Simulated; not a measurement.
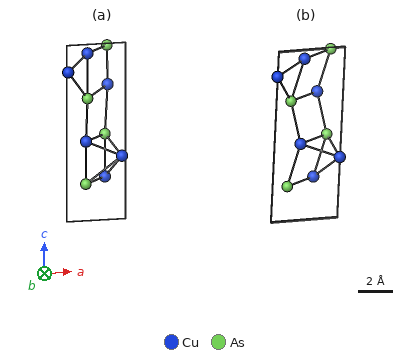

The structure of solid Cu3As2 (a generated structure, set up in P1) (coarse preliminary run) before (left) and after (right) a relaxation, at one scale.

The picture is a ball-and-stick view of the cell of the calculation, reduced to other axes, seen along the b axis. Lengths and directions refer to the drawn axes.

All numbers below come from an electronic-structure code, DFT PBE, scalar-relativistic, plane waves, PAW. Set-up: plane-wave cutoff 420 eV; k-point mesh 6 × 6 × 2; occupations gaussian; smearing width 0.2 eV; no spin polarisation; cell and atoms relaxed; force threshold 0.025 eV/Å; at most 60 steps.

### Describe what moved and what it gained.

The run was cut off at its time limit before the relaxation converged, so the last structure is only a point on the way. Over 5 geometry steps the energy falls by 102 meV per atom. The largest force component goes from 1.1 to 0.052 eV/Å. The pressure goes from 4.19 to 0.06 GPa. The atom that moves furthest relative to the cell is an As atom (0.56 Å roughly along [3 −1 0]). Largest moves by element: As 0.56 Å, Cu 0.42 Å. Cell: a 4.098 → 4.452 Å (+8.6 %), b 4.125 → 3.844 Å (−6.8 %), c 10.669 → 10.323 Å (−3.2 %), α 87.6° → 89.9°, β 86.0° → 82.9°, γ 60.4° → 64.4°. Volume +0.9 %. Among the contacts that change: As–Cu 2.782 → 3.647 Å, As–Cu 2.874 → 3.651 Å, As–Cu 2.963 → 3.655 Å, As–Cu 2.985 → 3.662 Å. The space group stays P1 (No. 1).

Run time: the PBE cell relaxation behind this (10 atoms in its input) was stopped at its time limit after 9.7 min of wall time on one thread of Arm Neoverse V2, with a peak memory of 0.81 GiB. Command: `dft run input.yaml --threads 1 --pin off --max-ram 2560MiB --backend cpu --events-out ev --progress --plain --runs-dir out`. The host was shared with other jobs. The program was a development build.
